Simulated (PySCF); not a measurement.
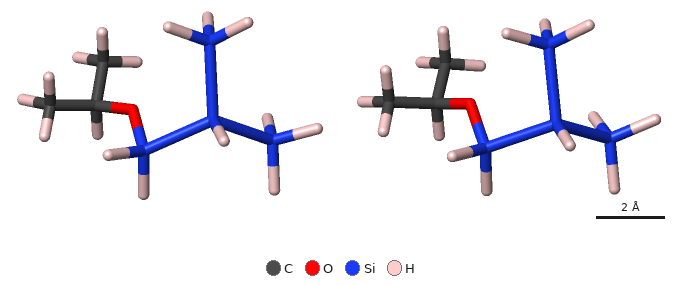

Two geometries of C$_{3}$H$_{16}$OSi$_{4}$, drawn at one scale. One is the start of a relaxation, the other its converged end. A stick model, seen at a tilt.

Method: PySCF 2.14.0, density-fitted response routines, PBE0-D3(BJ)/def2-SVP geometry optimisation, gas phase. 

**Which geometry has the lower energy?**

The right one is the relaxed one. The start comes from GFN2-xTB. Its atoms were then displaced at random by about 0.01 Å. After 11 geometry steps the energy has fallen by 0.469 eV. An H atom moves most after the best rigid fit: 0.41 Å. By element the largest moves are H 0.41 Å, Si 0.24 Å, O 0.22 Å, C 0.12 Å. Near-neighbour distances that change, for instance: H–Si 1.439 → 1.497 Å, O–Si 1.617 → 1.671 Å, C–H 1.053 → 1.101 Å, H–Si 1.461 → 1.499 Å. Among the angles between lasting bonds that change: Si–Si–Si 112.6° → 104.1°, Si–Si–H 105.1° → 113.0°, O–Si–Si 93.2° → 100.6°.

Timing: the PBE0-D3(BJ)/def2-SVP geometry optimisation behind this (24 atoms in its input) needed 5.6 min of wall time on one thread of Arm Neoverse V1, with a peak memory of 0.92 GiB. The host was shared, so the time is rough.
